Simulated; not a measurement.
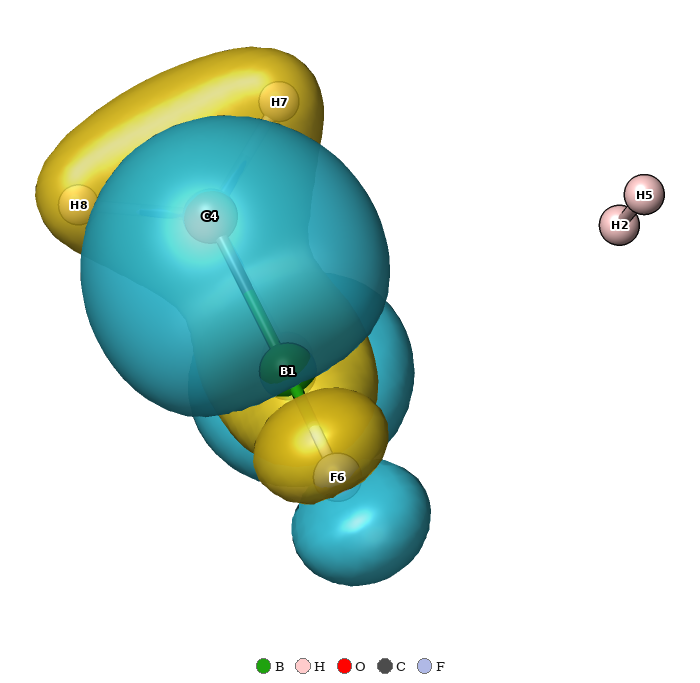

CH$_{2}$BFO···H$_{2}$. The HOMO at ±0.1 Å⁻³ᐟ² (yellow and cyan are the two phases), seen at a tilt.

The product side of a reaction path; geometry: PBE0-D4/def2-TZVP.

The calculation used RKS PBE0-D4/def2-TZVPP.

Input file:

```
crystal:
  periodic: [false, false, false]
  atoms:
    - {symbol: B, position_ang: [-0.214755, -0.646661, 0.746782]}
    - {symbol: H, position_ang: [0.672392, -0.517619, -2.117669]}
    - {symbol: O, position_ang: [-1.267331, -0.160045, 0.106213]}
    - {symbol: C, position_ang: [-0.307018, 0.850357, 0.738215]}
    - {symbol: H, position_ang: [1.411480, -0.583904, -2.032278]}
    - {symbol: F, position_ang: [0.289893, -1.817302, 1.028234]}
    - {symbol: H, position_ang: [0.192612, 1.461193, -0.008138]}
    - {symbol: H, position_ang: [-0.777373, 1.413880, 1.538639]}
basis:
  gaussian: {orbitals: def2-TZVPP}
hamiltonian: {xc: pbe0, dispersion: d4}
output: {orbitals: {seedname: orbitals}}
```

Run with:

```sh
dft run in.yaml --threads 2 --pin off --events-out ev --progress --plain --max-ram 4352MiB
```

What is the character of this orbital?

Its weight (Hirshfeld) is mainly on C4 (about 35 %), O3 (about 30 %), B1 (about 20 %) and F6 (about 5 %). Its energy is −8.63 eV.

Timing: the PBE0-D4/def2-TZVPP run behind this (8 atoms in its input) needed 1.4 s (wall time) on 2 threads of Intel Xeon Platinum 8488C. The host was shared with other jobs. The program was a development build.
